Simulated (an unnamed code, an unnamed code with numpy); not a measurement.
# Ga4AsP3 (ordered alloy, x = 0.75, cubic ordering, run in its primitive cell, cell built by hand): Seebeck coefficient, 900 K against p-type doping, fitted and tested on a withheld row

The structure was built from a prototype and need not be the compound's stable phase.

System: Ga4AsP3 (ordered alloy, x = 0.75, cubic ordering, run in its primitive cell, cell built by hand), 3 P, 1 As and 4 Ga in the cell, space group P-43m. Cell as run: a = 5.504, b = 5.504, c = 5.504 Å, angles 90.0, 90.0, 90.0°, 8 atoms.

Method: DFT r2SCAN, scalar-relativistic, plane waves, PAW; PAW set soft_1 (unnamed code). Settings shared by all rows: cutoff 500 eV. The valence top is 3-fold degenerate, so holes have several branches whose masses depend on direction. Spin–orbit coupling, left out here, would split a branch off, which lowers the hole density of states and the p-type Seebeck coefficient. Semilocal functionals usually give gaps that are too small, and light masses that are too light along with them. Spin–orbit coupling is left out, which can shift and split bands of the heavier elements.

Boltzmann transport in rigid bands with a constant relaxation time, without phonon drag. Mean of the diagonal.

Results; the value marked ? is withheld:

| p-type doping (cm⁻³) | Seebeck coefficient, 900 K (μV/K) |
| --- | --- |
| 1.000e17 | 873.9 |
| 1.000e18 | 678.1 |
| 3.000e18 | 583.6 |
| 1.000e19 | 480.2 |
| 3.000e19 | ? |
| 1.000e20 | 286.1 |
| 3.000e20 | 201.0 |
| 1.000e21 | 127.1 |

Q: Choose a law, fit it, and give the withheld Seebeck coefficient, 900 K (p-type doping = 3.000e19 cm⁻³).

**Law.** For a non-degenerate semiconductor the Seebeck coefficient moves by (k/e) ln 10 = 198 μV/K for each decade of carriers, a straight line in log10 n. Only rows with |S| over 200 μV/K (a picked bound, near the onset of degeneracy) and past any maximum of |S| are used. In symbols, S = c0 + c1 log10 n, with Seebeck coefficient, 900 K in μV/K.

**Fit.** Least squares on 6 rows: the means are 18.8257 for log10 n and 517.15 for the value; the sums about the means are Sxx = 8.27271 and Sxy = -1607.21. So c1 = Sxy/Sxx = -194.278 and c0 = 517.15 − c1 × 18.8257 = 4174.57.

| p-type doping (cm⁻³) | log10 n | computed | fit | computed − fit |
| --- | --- | --- | --- | --- |
| 1.000e17 | 17 | 873.9 | 871.84 | 2.06 |
| 1.000e18 | 18 | 678.1 | 677.57 | 0.53 |
| 3.000e18 | 18.477 | 583.6 | 584.90 | -1.30 |
| 1.000e19 | 19 | 480.2 | 483.29 | -3.09 |
| 1.000e20 | 20 | 286.1 | 289.01 | -2.91 |
| 3.000e20 | 20.477 | 201.0 | 196.34 | 4.66 |

The slope is -194 μV/K a decade, 98 % of the non-degenerate 198.

**Prediction.** At p-type doping = 3.000e19 cm⁻³, log10 n = 19.477, so the law predicts 390.62 μV/K. The computed value is 386.5 μV/K, 4.12 below the prediction (1.1 % of it). The row lies between fitted rows, so this is an interpolation. The miss is 1.5 times the rms residual of the fit, 2.77.

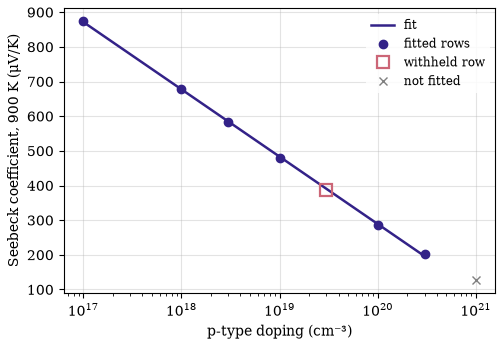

The rows, the fitted law and the withheld row.

Measured cost of this study's runs, whether or not they are used above (unnamed code, r2SCAN, Ga4AsP3, 8 atoms, k-mesh 4×4×4, cutoff 500 eV), all on 4 threads of Arm Neoverse V2, shared host:

| run | dense mesh | runs | wall time |
| --- | --- | --- | --- |
| SCF | – | 1 | 4.8 s |
| cell relaxation | – | 2 | 14 to 19 s each |
| SCF, dense-mesh levels and bands, from a saved state | 8×8×8 | 1 | 23 s |
| SCF and states at listed k-points, from a saved state | – | 1 | 63 s |

Each time is that of one step. Some steps read the files of earlier runs, which need not all be listed here.

[Hosts, paths, dates, database ids (printed as entryN), source tags and the programs' standing remarks are cut or masked in the printed files.]
